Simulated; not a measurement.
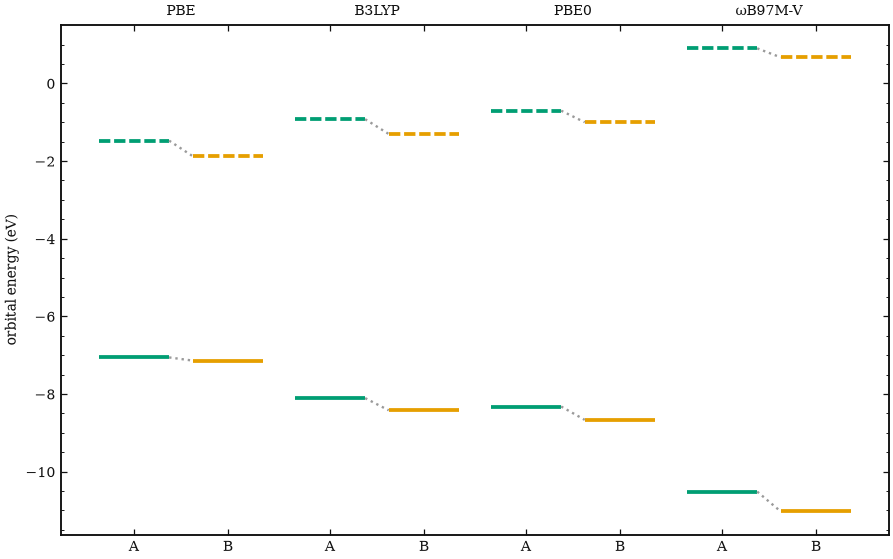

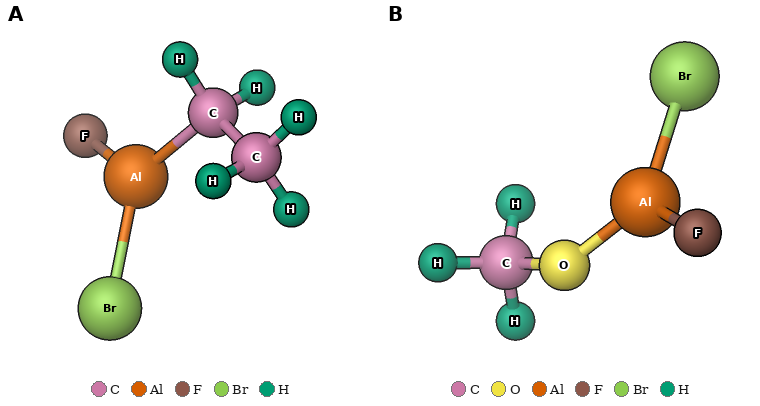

One change: A, C₂H₅AlBrF (SMILES C[CH2][Al]([F])[Br]), becomes B, CH₃AlBrFO (SMILES C[O][Al]([F])[Br]). C₂H₅ on Al is replaced by CH₃O (bound through O). HOMO (solid) and LUMO (dashed) computed in def2-TZVPP at PBE0-D4/def2-TZVP geometries, both minima by their frequencies, gas phase. Empty levels above zero depend strongly on the basis.

Question: What does the change do to HOMO and LUMO?

Answer: PBE: the HOMO falls by 0.08 eV, the LUMO falls by 0.40 eV, and the separation goes from 5.58 to 5.27 eV. B3LYP: the HOMO falls by 0.31 eV, the LUMO falls by 0.38 eV, and the separation goes from 7.18 to 7.12 eV. PBE0: the HOMO falls by 0.34 eV, the LUMO falls by 0.30 eV, and the separation goes from 7.62 to 7.66 eV. ωB97M-V: the HOMO falls by 0.51 eV, the LUMO falls by 0.23 eV, and the separation goes from 11.42 to 11.69 eV.

Question: Do the functionals agree on the effect?

Answer: They agree on the direction for both levels; the HOMO shift lies between −0.51 and −0.08 eV and the LUMO shift between −0.40 and −0.23 eV, while the separations themselves differ by up to 6.4 eV between functionals.

Note: one conformer of each flexible molecule.
